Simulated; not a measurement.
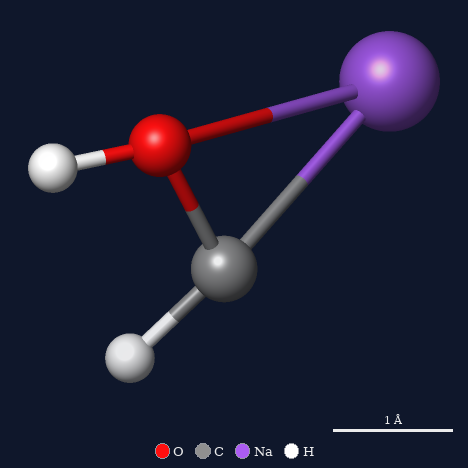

Starting geometry of the run.

Input:

```yaml
crystal:
  periodic: [false, false, false]
  atoms:
    - {symbol: O, position_ang: [0.014480, -0.303930, 0.781720]}
    - {symbol: C, position_ang: [0.354360, 0.201530, -0.476120]}
    - {symbol: Na, position_ang: [-0.975450, 2.024290, 0.043060]}
    - {symbol: H, position_ang: [0.085250, -1.267160, 0.815480]}
    - {symbol: H, position_ang: [0.521360, -0.654730, -1.164140]}
basis:
  gaussian: {orbitals: def2-SVPD}
magnetization: {spin_polarized: true, initial_magnetization: 1}
hamiltonian: {xc: {name: BLYP}, dispersion: d4}
md: {n_steps: 40, timestep: 0.5, temperature: 300, ensemble: nve, seed: 346, initial_velocities: maxwell_boltzmann}
```

It was started with:

```sh
dft run in.yaml --threads 2 --pin off --events-out ev --progress --plain --max-ram 3481MiB
```

What the program printed (its end):

```
mean field -7525.60338876 eV, -276.5608234999 hartree, gradient 8.3e-6 eV, S^2 0.753833; 6 other end points of the search recorded, 0 dependent functions left out
the calculation of the forces begins
reference -7525.60372989 eV, -276.5608360360 hartree; 14, 13 occupied and 63, 64 virtual orbitals, 677 factors
md step    40: t =    20.00 fs  T =   168.6 K  F+E_penalty+E_count = -7525.72425801 eV  E_kin = 0.065369 eV  conserved = -7525.65888937 eV  (136 SCF iters, 5 dispersion substeps)
Total energy: -7525.72459913 eV, -276.5652778988 hartree
Atom 0 at     0.010506    -0.310880     0.791674 Å, force    -0.143313    -0.317551     0.204505 eV/Å
Atom 1 at     0.352790     0.195138    -0.521985 Å, force     0.031408    -0.841074     0.564461 eV/Å
Atom 2 at    -0.980184     2.035630     0.050764 Å, force     0.157745    -0.207768    -0.146990 eV/Å
Atom 3 at     0.058383    -1.297487     0.966265 Å, force     0.153518     0.883602    -0.529508 eV/Å
Atom 4 at     0.737978    -0.696559    -1.102102 Å, force    -0.199357     0.482790    -0.092469 eV/Å
Dipole moment:    -0.411250     0.414869     0.331037 e Å
```

The calculation finished and met its thresholds.

The run behind this (5 atoms in its input) took 65 s of wall time on 2 threads of Arm Neoverse V2. The host was shared, and the program was a development build.
